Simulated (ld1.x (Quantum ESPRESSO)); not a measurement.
**Pseudopotential generation for Pr: TM, PBE**

Aim: build the potential from the settings below, then test how well it stands in for the atom: other configurations, scattering, ghost states and the plane-wave cutoff that it needs.

Method: ld1.x (Quantum ESPRESSO) 7.5, PBE, scalar-relativistic.

**1. Starting point**

Typed settings, in words:

```
element                 : praseodymium (Pr, Z = 59)
type                    : norm-conserving Troullier–Martins (Kleinman–Bylander form)
frozen core             : [Xe]
valence charge          : 5
reference configuration : 4f3 5d0 6s2 6p0
partial waves           : 6s (bound): rc 4.20 bohr; 6p (bound, empty): rc 3.50 bohr; 5d (bound, empty): rc 2.70 bohr; 4f (bound): rc 1.25 bohr
local potential         : all-electron potential smoothed inside 1.70 bohr (lloc = -1)
core correction         : Bessel-smoothed model core, default radius (core density twice the valence density)
```

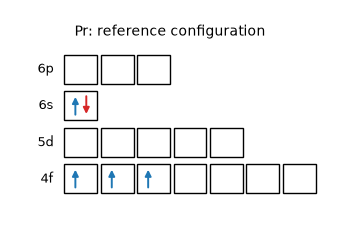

The outer shells as boxes. The arrows follow Hund's rule for the drawing; the calculation itself is spin-unpolarised.

**2. The generation run**

File Pr.in:

```
 &input
   title='Pr', zed=59., rel=1, dft='PBE', iswitch=3,
   config='[Xe] 4f3 5d0 6s2 6p0',
   nld=4, rlderiv=4.55, eminld=-2.0, emaxld=5.0, deld=0.02
 /
 &inputp
   pseudotype=2, tm=.true., lloc=-1, rcloc=1.70,
   nlcc=.true., new_core_ps=.true.,
   file_pseudopw='Pr.UPF', file_wfcaegen='ae.wfc', file_wfcncgen='nc.wfc', file_beta='beta', file_chi='chi'
 /
4
6S  1  0   2.00   0.00  4.20  4.20  0.0
6P  2  1   0.00   0.00  3.50  3.50  0.0
5D  3  2   0.00   0.00  2.70  2.70  0.0
4F  4  3   3.00   0.00  1.25  1.25  0.0
 &test
   configts(1)='4f3 5d0 6s2 6p0'
 /
```

The run is started by

```console
$ ld1.x < Pr.in > Pr.out
```

The output, Pr.out (without the banner and most projector matrices):

```text
     Program LD1 v.7.5
     --------------------------- All-electron run ----------------------------

     Pr
     scalar relativistic calculation

     atomic number is 59.00
     dft =PBE   lsd =0 sic =0 latt =0  beta=0.20 tr2=1.0E-14
     Exchange-correlation= PBE
                           (   1   4   3   4   0   0   0)
     mesh =1255 r(mesh) =  99.23220 a.u. xmin = -7.00 dx = 0.01250
     1 Ry =  13.60569312 eV, c = 137.03599908

     n l     nl                  e(Ry)          e(Ha)          e(eV)
     1 0     1S 1( 2.00)     -3073.5350     -1536.7675    -41817.5742
     2 0     2S 1( 2.00)      -494.4535      -247.2267     -6727.3822
     2 1     2P 1( 6.00)      -442.4011      -221.2006     -6019.1736
     3 0     3S 1( 2.00)      -106.6744       -53.3372     -1451.3792
     3 1     3P 1( 6.00)       -90.1906       -45.0953     -1227.1060
     4 0     4S 1( 2.00)       -21.2035       -10.6018      -288.4886
     4 1     4P 1( 6.00)       -15.8194        -7.9097      -215.2338
     3 2     3D 1(10.00)       -67.0594       -33.5297      -912.3895
     5 0     5S 1( 2.00)        -2.8684        -1.4342       -39.0260
     5 1     5P 1( 6.00)        -1.5782        -0.7891       -21.4720
     4 2     4D 1(10.00)        -8.1219        -4.0610      -110.5042
     4 3     4F 1( 3.00)        -0.0919        -0.0459        -1.2501
     5 2     5D 1( 0.00)        -0.1487        -0.0743        -2.0230
     6 0     6S 1( 2.00)        -0.2544        -0.1272        -3.4616
     6 1     6P 1( 0.00)        -0.0915        -0.0457        -1.2446

     final scf error:  9.3E-15 reached in  35 iterations

     Etot =  -18474.668431 Ry,   -9237.334216 Ha, -251360.669226 eV

     Ekin =   19622.613744 Ry,    9811.306872 Ha,  266979.260866 eV
     Encl =  -44822.601616 Ry,  -22411.300808 Ha, -609842.562557 eV
     Eh   =    7156.830563 Ry,    3578.415282 Ha,   97373.640376 eV
     Exc  =    -431.511122 Ry,    -215.755561 Ha,   -5871.007909 eV

     normalization and overlap integrals

     s(1S/1S) =  1.000000  <r> =   0.0241  <r2> =    0.0008  r(max) =   0.0153
     s(2S/2S) =  1.000000  <r> =   0.1031  <r2> =    0.0125  r(max) =   0.0872
     s(2P/2P) =  1.000000  <r> =   0.0905  <r2> =    0.0100  r(max) =   0.0705
     s(3S/3S) =  1.000000  <r> =   0.2723  <r2> =    0.0847  r(max) =   0.2491
     s(3P/3P) =  1.000000  <r> =   0.2704  <r2> =    0.0848  r(max) =   0.2429
     s(4S/4S) =  1.000000  <r> =   0.6225  <r2> =    0.4371  r(max) =   0.5755
     s(4P/4P) =  1.000000  <r> =   0.6594  <r2> =    0.4944  r(max) =   0.6050
     s(3D/3D) =  1.000000  <r> =   0.2475  <r2> =    0.0722  r(max) =   0.2014
     s(5S/5S) =  1.000000  <r> =   1.5077  <r2> =    2.5567  r(max) =   1.3464
     s(5P/5P) =  1.000000  <r> =   1.7670  <r2> =    3.5489  r(max) =   1.5257
     s(4D/4D) =  1.000000  <r> =   0.7272  <r2> =    0.6138  r(max) =   0.6360
     s(4F/4F) =  1.000001  <r> =   1.2101  <r2> =    2.1622  r(max) =   0.6942
     s(5D/5D) =  1.000000  <r> =   3.3279  <r2> =   13.7383  r(max) =   2.2761
     s(6S/6S) =  1.000000  <r> =   4.4989  <r2> =   22.9516  r(max) =   3.8476
     s(6P/6P) =  1.000000  <r> =   6.1811  <r2> =   43.8095  r(max) =   5.1293

     ------------------------ End of All-electron run ------------------------

     --------------------- Generating NC pseudopotential ---------------------

      Generating local potential from pseudized AE potential:
      Matching radius rcloc =   1.7000

      Local pseudo, rcloc= 1.686 Estimated cut-off energy=     8.74 Ry

      Computing core charge for nlcc:

       r > 2.78 : true rho core
      Core charge pseudized with two Bessel functions
      Integrated core pseudo-charge :   8.26

      Wfc   6S  rcut= 4.252  Using Troullier-Martins method

      Wfc   6P  rcut= 3.481  Using Troullier-Martins method

      Wfc   5D  rcut= 2.711  Using Troullier-Martins method

      Wfc   4F  rcut= 1.249  Using Troullier-Martins method

     ------------------- End of pseudopotential generation -------------------

     [... the all-electron block is printed once more ...]


     Computing logarithmic derivative in   4.55503
     Computing logarithmic derivative in   4.55503
     Computing the partial wave expansion
     R is outside the sphere for l=    0 j= 0.00
     R is outside the sphere for l=    1 j= 0.00
     R is outside the sphere for l=    2 j= 0.00
     R is outside the sphere for l=    3 j= 0.00

     ---------------------- Testing the pseudopotential ----------------------

     Pr
     scalar relativistic calculation

     atomic number is 59.00   valence charge is  5.00
     dft =PBE   lsd =0 sic =0 latt =0  beta=0.20 tr2=1.0E-14
     mesh =1255 r(mesh) =  99.23220 xmin = -7.00 dx = 0.01250

     n l     nl             e AE (Ry)        e PS (Ry)    De AE-PS (Ry)
     4 3     4F   1( 3.00)       -0.09188       -0.09184       -0.00004
     3 2     5D   1( 0.00)       -0.14869       -0.14869       -0.00000
     1 0     6S   1( 2.00)       -0.25442       -0.25442        0.00000
     2 1     6P   1( 0.00)       -0.09148       -0.09148       -0.00000

     eps = 6.7E-15  iter =  7

     Etot =  -18474.668431 Ry,   -9237.334216 Ha, -251360.669226 eV
     Etotps =   -18.600694 Ry,      -9.300347 Ha,    -253.075330 eV

     Ekin =      61.708051 Ry,      30.854025 Ha,     839.580800 eV
     Encl =     -46.669553 Ry,     -23.334777 Ha,    -634.971617 eV
     Ehrt =      10.881076 Ry,       5.440538 Ha,     148.044575 eV
     Ecxc =     -12.557333 Ry,      -6.278667 Ha,    -170.851221 eV
     (Ecc =      -7.415444 Ry,      -3.707722 Ha,    -100.892260 eV)
     Epseu=     -31.962934 Ry,     -15.981467 Ha,    -434.877868 eV

     ---------------------- End of pseudopotential test ----------------------
```

Wall time 2.6 s (1 thread of Neoverse-V1, shared host). (Generation and the later configuration tests together.)

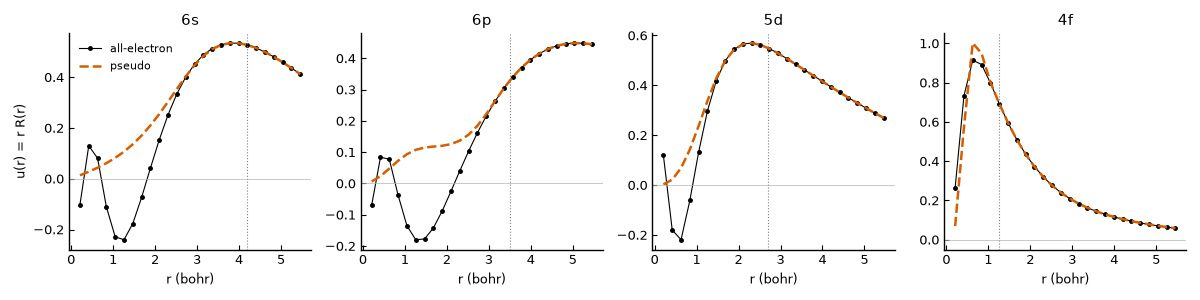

Bound waves of the atom and their pseudo partners (6s, 6p, 5d, 4f), with the matching radii dotted. The curves join 26 sampled radii, too few to resolve the innermost nodes.

**3. Configuration tests**

File Pr.test.in:

```
 &input
   title='Pr', zed=59., rel=1, dft='PBE', iswitch=2,
   config='[Xe] 4f3 5d0 6s2 6p0'
 /
 &test
   file_pseudo='Pr.UPF', nconf=8,
   configts(1)='4f3 5d0 6s2 6p0',
   configts(2)='4f3 5d0 6s1 6p0',
   configts(3)='4f3 5d0 6s0 6p0',
   configts(4)='4f2 5d0 6s0 6p0',
   configts(5)='4f2 5d1 6s2 6p0',
   configts(6)='4f2 5d0 6s2 6p0',
   configts(7)='4f3 5d0 6s1 6p1',
   configts(8)='4f4 5d0 6s0 6p0'
 /
```

The run is started by

```console
$ ld1.x < Pr.test.in > Pr.test.out
```

Pr.test.out, the pseudopotential blocks, each with the warnings that came before it:

```text
     ---------------------- Testing the pseudopotential ----------------------

     Pr
     scalar relativistic calculation

     atomic number is 59.00   valence charge is  5.00
     dft =PBE   lsd =0 sic =0 latt =0  beta=0.20 tr2=1.0E-14
     mesh =1255 r(mesh) =  99.23220 xmin = -7.00 dx = 0.01250

     n l     nl             e AE (Ry)        e PS (Ry)    De AE-PS (Ry)
     4 3     4F   1( 3.00)       -0.09188       -0.09184       -0.00004
     3 2     5D   1( 0.00)       -0.14869       -0.14869       -0.00000
     1 0     6S   1( 2.00)       -0.25442       -0.25442        0.00000
     2 1     6P   1( 0.00)       -0.09148       -0.09148       -0.00000

     eps = 5.2E-17  iter =  9

     Etot =  -18474.668431 Ry,   -9237.334216 Ha, -251360.669226 eV
     Etotps =   -18.600694 Ry,      -9.300347 Ha,    -253.075332 eV

     Ekin =      61.708051 Ry,      30.854025 Ha,     839.580799 eV
     Encl =     -46.669553 Ry,     -23.334777 Ha,    -634.971620 eV
     Ehrt =      10.881076 Ry,       5.440538 Ha,     148.044577 eV
     Ecxc =     -12.557333 Ry,      -6.278667 Ha,    -170.851221 eV
     (Ecc =      -7.415444 Ry,      -3.707722 Ha,    -100.892260 eV)
     Epseu=     -31.962934 Ry,     -15.981467 Ha,    -434.877867 eV

     ---------------------- End of pseudopotential test ----------------------

     BEWARE! Errors in PS-KS equations
     Warning: n=1, l=0 expected 0 nodes, found 1
     Warning: n=2, l=1 expected 0 nodes, found 1
     Warning: n=4, l=3 expected 0 nodes, found 1
     ---------------------- Testing the pseudopotential ----------------------

     Pr
     [...]
     n l     nl             e AE (Ry)        e PS (Ry)    De AE-PS (Ry)
     4 3     4F   1( 3.00)       -0.51664       -1.02225        0.50560  !
     3 2     5D   1( 0.00)       -0.53977       -0.70170        0.16193  !
     1 0     6S   1( 1.00)       -0.59394       -0.62622        0.03227  !
     2 1     6P   1( 0.00)       -0.38207       -0.38207        0.00000

     eps = 4.9E-15  iter = 48

     Etot =  -18474.247966 Ry,   -9237.123983 Ha, -251354.948500 eV
     Etotps =   -18.020487 Ry,      -9.010244 Ha,    -245.181217 eV
     dEtot_ae =       0.420466 Ry
     dEtot_ps =       0.580207 Ry,   Delta E=      -0.159741 Ry

     [...]
     ---------------------- End of pseudopotential test ----------------------

     ---------------------- Testing the pseudopotential ----------------------

     Pr
     [...]
     n l     nl             e AE (Ry)        e PS (Ry)    De AE-PS (Ry)
     4 3     4F   1( 3.00)       -1.01718       -1.02225        0.00506  !
     3 2     5D   1( 0.00)       -0.99255       -1.00219        0.00965  !
     1 0     6S   1( 0.00)       -0.96939       -1.14212        0.17272  !
     2 1     6P   1( 0.00)       -0.69991       -0.75374        0.05383  !

     eps = 2.3E-16  iter =  7

     Etot =  -18473.466989 Ry,   -9236.733495 Ha, -251344.322773 eV
     Etotps =   -17.394269 Ry,      -8.697135 Ha,    -236.661089 eV
     dEtot_ae =       1.201442 Ry
     dEtot_ps =       1.206425 Ry,   Delta E=      -0.004982 Ry

     [...]
     ---------------------- End of pseudopotential test ----------------------

     ---------------------- Testing the pseudopotential ----------------------

     Pr
     [...]
     n l     nl             e AE (Ry)        e PS (Ry)    De AE-PS (Ry)
     4 3     4F   1( 2.00)       -2.18949       -2.43299        0.24350  !
     3 2     5D   1( 0.00)       -1.75753       -1.85100        0.09348  !
     1 0     6S   1( 0.00)       -1.54450       -1.54450        0.00000
     2 1     6P   1( 0.00)       -1.19746       -1.19746        0.00000

     eps = 1.1E-16  iter =  7

     Etot =  -18471.881003 Ry,   -9235.940502 Ha, -251322.744337 eV
     Etotps =   -15.698001 Ry,      -7.849001 Ha,    -213.582189 eV
     dEtot_ae =       2.787428 Ry
     dEtot_ps =       2.902692 Ry,   Delta E=      -0.115265 Ry

     [...]
     ---------------------- End of pseudopotential test ----------------------

     BEWARE! Errors in PS-KS equations
     Warning: n=3, l=2 expected 0 nodes, found 1
     ---------------------- Testing the pseudopotential ----------------------

     Pr
     [...]
     n l     nl             e AE (Ry)        e PS (Ry)    De AE-PS (Ry)
     4 3     4F   1( 2.00)       -0.45685       -1.55956        1.10272  !
     3 2     5D   1( 1.00)       -0.22049       -1.14247        0.92198  !
     1 0     6S   1( 2.00)       -0.27981       -0.27981        0.00000
     2 1     6P   1( 0.00)       -0.09884       -0.09884        0.00000

     eps = 5.9E-15  iter = 30

     Etot =  -18474.584738 Ry,   -9237.292369 Ha, -251359.530520 eV
     Etotps =   -17.746532 Ry,      -8.873266 Ha,    -241.453872 eV
     dEtot_ae =       0.083693 Ry
     dEtot_ps =       0.854162 Ry,   Delta E=      -0.770468 Ry

     [...]
     ---------------------- End of pseudopotential test ----------------------

     BEWARE! Errors in PS-KS equations
     ---------------------- Testing the pseudopotential ----------------------

     Pr
     [...]
     n l     nl             e AE (Ry)        e PS (Ry)    De AE-PS (Ry)
     4 3     4F   1( 2.00)       -1.06497       -1.54041        0.47544  !
     3 2     5D   1( 0.00)       -0.73855       -0.73855        0.00000
     1 0     6S   1( 2.00)       -0.70215       -0.70215        0.00000
     2 1     6P   1( 0.00)       -0.45417       -0.45417        0.00000

     eps = 6.1E-24  iter =  6

     Etot =  -18474.115159 Ry,   -9237.057580 Ha, -251353.141578 eV
     Etotps =   -11.900568 Ry,      -5.950284 Ha,    -161.915475 eV
     dEtot_ae =       0.553272 Ry
     dEtot_ps =       6.700126 Ry,   Delta E=      -6.146854 Ry

     [...]
     ---------------------- End of pseudopotential test ----------------------

     ---------------------- Testing the pseudopotential ----------------------

     Pr
     [...]
     n l     nl             e AE (Ry)        e PS (Ry)    De AE-PS (Ry)
     4 3     4F   1( 3.00)       -0.17491       -0.17220       -0.00271
     3 2     5D   1( 0.00)       -0.21375       -0.21375       -0.00000
     1 0     6S   1( 1.00)       -0.30130       -0.30145        0.00014
     2 1     6P   1( 1.00)       -0.13062       -0.13016       -0.00046

     eps = 1.1E-16  iter = 30

     Etot =  -18474.501638 Ry,   -9237.250819 Ha, -251358.399882 eV
     Etotps =   -18.433569 Ry,      -9.216785 Ha,    -250.801487 eV
     dEtot_ae =       0.166794 Ry
     dEtot_ps =       0.167125 Ry,   Delta E=      -0.000331 Ry

     [...]
     ---------------------- End of pseudopotential test ----------------------

     BEWARE! Errors in PS-KS equations
     ---------------------- Testing the pseudopotential ----------------------

     Pr
     [...]
     n l     nl             e AE (Ry)        e PS (Ry)    De AE-PS (Ry)
     4 3     4F   1( 4.00)       -0.20401       -0.02911       -0.17490  !
     3 2     5D   1( 0.00)       -0.41564       -0.41564        0.00000
     1 0     6S   1( 0.00)       -0.51868       -0.51868        0.00000
     2 1     6P   1( 0.00)       -0.33130       -0.33130        0.00000

     eps = 2.5E-27  iter =  7

     Etot =  -18474.032622 Ry,   -9237.016311 Ha, -251352.018600 eV
     Etotps =    -7.531885 Ry,      -3.765943 Ha,    -102.476519 eV
     dEtot_ae =       0.635809 Ry
     dEtot_ps =      11.068809 Ry,   Delta E=     -10.432999 Ry

     [...]
     ---------------------- End of pseudopotential test ----------------------
```

4 tests gave no usable energy difference (4f3 5d0 6s1 6p0; 4f2 5d1 6s2 6p0; 4f2 5d0 6s2 6p0; 4f4 5d0 6s0 6p0).

Energies count from the reference configuration 4f3 5d0 6s2 6p0; the error is all-electron less pseudo.

| valence configuration | charge | ΔE all-electron (eV) | error AE − PS (meV) |
| --- | --- | --- | --- |
| 4f3 5d0 6s0 6p0 | +2 | 16.346 | -68 |
| 4f2 5d0 6s0 6p0 | +3 | 37.925 | -1568 |
| 4f3 5d0 6s1 6p1 | 0 | 2.269 | -4.5 |

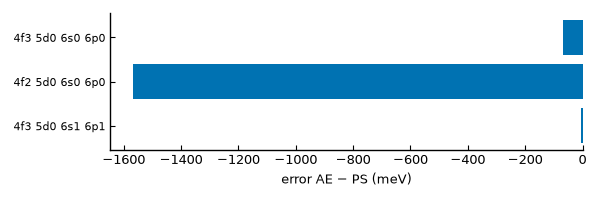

Error of the potential in each test configuration.

**4. Scattering by logarithmic derivatives**

Taken from the files of the generation run. The phase is arctan(r·u′/u) with u = r·R, unwrapped, with energies in Ry. A pole is an energy at which the radial function vanishes at the test radius. The pseudo phase is shifted by a multiple of π to meet the all-electron one at the reference energy. Levels narrower than the energy grid can be missing from the poles. The last column is the largest difference on the grid between −1 and +1 Ry.

```tsv
channel	radius (bohr)	reference (Ry)	poles AE	poles PS	window around the reference with phases within 0.05 rad (Ry)	largest difference near zero (rad)
s	4.55	-0.25	0.32, 3.20	0.11, 0.48, 3.45	below 0.0	3.087
p	4.55	-0.09	-1.56, 0.88, 3.95	0.64, 1.94	-1.5 to 0.4	0.202
d	4.55	-0.15	0.02, 2.00	0.02, 1.95, 4.85	below 2.9	0.045
f	4.55	-0.09	-0.09, 1.45, 3.79	-0.09, 1.46, 3.89	below 2.2	0.014
```

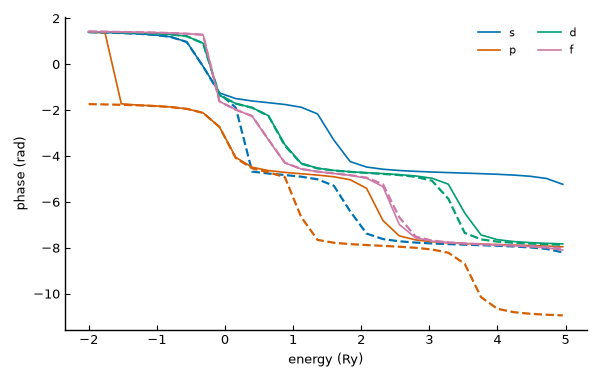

All-electron (solid) and pseudo (dashed) phases against energy.

**5. Cutoff and ghost test in a Bessel basis**

This step uses the generator's waves and projectors in a separate script. Basis: spherical Bessel functions vanishing at 20 bohr, q² up to the cutoff; potential fixed at the reference.

All-electron valence levels (Ry): 6s -0.2544, 6p -0.0915, 5d -0.1487, 4f -0.0919. The lowest levels of each channel (Ry) by cutoff; the last column sums, over occupied levels, occupation times the distance from the level at 400 Ry. A positive value at high cutoff is not a bound level.

| cutoff (Ry) | s #1 | s #2 | p #1 | p #2 | d #1 | f #1 | Σ f·Δε (mRy) |
| --- | --- | --- | --- | --- | --- | --- | --- |
| 8 | -6.4631 | -0.2544 | -1.0203 | -0.0897 | -0.1344 | 0.0877 | 538.8 |
| 15 | -7.8669 | -0.2544 | -2.1471 | -0.0913 | -0.1484 | 0.0877 | 538.6 |
| 25 | -8.3610 | -0.2544 | -2.5532 | -0.0914 | -0.1487 | 0.0877 | 538.6 |
| 40 | -8.4453 | -0.2544 | -2.6317 | -0.0914 | -0.1487 | 0.0877 | 538.6 |
| 55 | -8.4490 | -0.2544 | -2.6392 | -0.0914 | -0.1487 | 0.0877 | 538.6 |
| 70 | -8.4492 | -0.2544 | -2.6395 | -0.0914 | -0.1487 | 0.0876 | 538.5 |
| 100 | -8.4492 | -0.2544 | -2.6395 | -0.0914 | -0.1487 | 0.0875 | 538.0 |
| 140 | -8.4492 | -0.2544 | -2.6395 | -0.0914 | -0.1487 | 0.0075 | 298.1 |
| 200 | -8.4492 | -0.2544 | -2.6395 | -0.0914 | -0.1487 | -0.0900 | 5.6 |
| 230 | -8.4492 | -0.2544 | -2.6395 | -0.0914 | -0.1487 | -0.0916 | 0.8 |
| 300 | -8.4492 | -0.2544 | -2.6395 | -0.0914 | -0.1487 | -0.0917 | 0.5 |
| 400 | -8.4492 | -0.2544 | -2.6395 | -0.0914 | -0.1487 | -0.0919 | 0.0 |

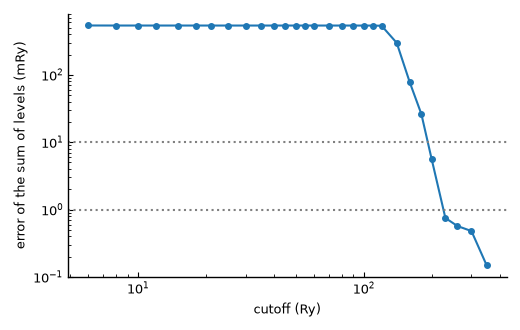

Occupation-weighted error of the valence levels against the cutoff; the dotted lines mark 10 and 1 mRy.

The sum stays within 10 mRy from 200 Ry and within 1 mRy from 230 Ry. The sum leaves out empty levels, which can need more. Ghost test: ghost states, bound below the all-electron valence or empty levels of the same l: s at -115.0 eV, p at -35.9 eV.

**6. What came out**

```
                                                quantity                                              value
               cutoffs for 10 and 1 mRy, occupied levels                                  200 Ry and 230 Ry
                                            bound ghosts                    s at -114.96 eV, p at -35.91 eV
                            largest test error (AE − PS)  -1568 meV, for 4f2 5d0 6s0 6p0 (4 tests unsolved)
largest phase difference near zero energy, channels read                                          3.087 rad
```

What this shows: A bound ghost (s, p) makes it unfit for use: electrons can fall into a state that the atom doesn't have. By total energies transferability is poor: the largest error is 1568 meV on 37.9 eV, for 4f2 5d0 6s0 6p0. Of the tests 4 gave no usable energy difference, which is a warning in itself. By its cutoff, 200 Ry for the looser tolerance, it is very hard. The slowest occupied level is 4f: taken alone it needs 230 Ry to come within 1 mRy, against 6 Ry or less for 6s. Near zero energy the largest phase difference among the channels read is 3.09 rad, in the s channel. A step near π is an extra or missing state, not a misfit of shape. These are tests on the free atom; a crystal test is still owed.
